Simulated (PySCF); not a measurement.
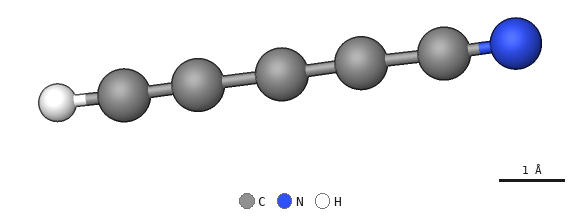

C₅HN, before the relaxation. Style: ball-and-stick. Shown at a tilt.

The start comes from GFN2-xTB. Its atoms were then displaced at random by about 0.01 Å.

Theory: PBE0-D3(BJ)/def2-SVP geometry optimisation, gas phase in PySCF.

```xyz
7

C    -2.5055    0.3656    0.1452
C    -1.3391    0.2025    0.1304
C    -0.0195   -0.0010    0.1150
C     1.2362   -0.1819    0.1139
C     2.5393   -0.3990    0.0977
N     3.6751   -0.5660    0.0994
H    -3.5526    0.5506    0.1481
```

Predict the outcome.

Answer. H7 moves most after the best rigid fit: 0.053 Å. Largest moves by element: H 0.053 Å, N 0.048 Å, C 0.042 Å. Near-neighbour distances that change, for instance: C4–C5 1.321 → 1.370 Å, C3–C4 1.269 → 1.222 Å, C1–C2 1.178 → 1.217 Å, C2–C3 1.335 → 1.364 Å. Among the angles between lasting bonds that change: C2–C1–H7 177.9° → 179.9°. The energy falls by 0.294 eV in 6 geometry steps.

History of the run:

| step | E − E(0), eV |
| --- | --- |
| 0 | 0.0000 |
| 1 | -0.1870 |
| 2 | -0.2376 |
| 3 | -0.2904 |
| 4 | -0.2929 |
| 5 | -0.2936 |
| 6 | -0.2938 |

The structure at the end:

```xyz
7

C    -2.5421    0.3854    0.1411
C    -1.3389    0.2022    0.1303
C     0.0093   -0.0044    0.1195
C     1.2175   -0.1901    0.1108
C     2.5713   -0.3974    0.1021
N     3.7219   -0.5738    0.0956
H    -3.6050    0.5491    0.1502
```

The end point in the same view:

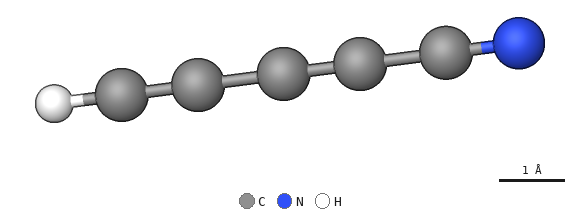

Time and hardware: the PBE0-D3(BJ)/def2-SVP geometry optimisation behind this (7 atoms in its input) needed 15 s of wall time on one thread of Arm Neoverse V2, with a peak memory of 0.36 GiB. The host was shared with other jobs, which can slow a run.
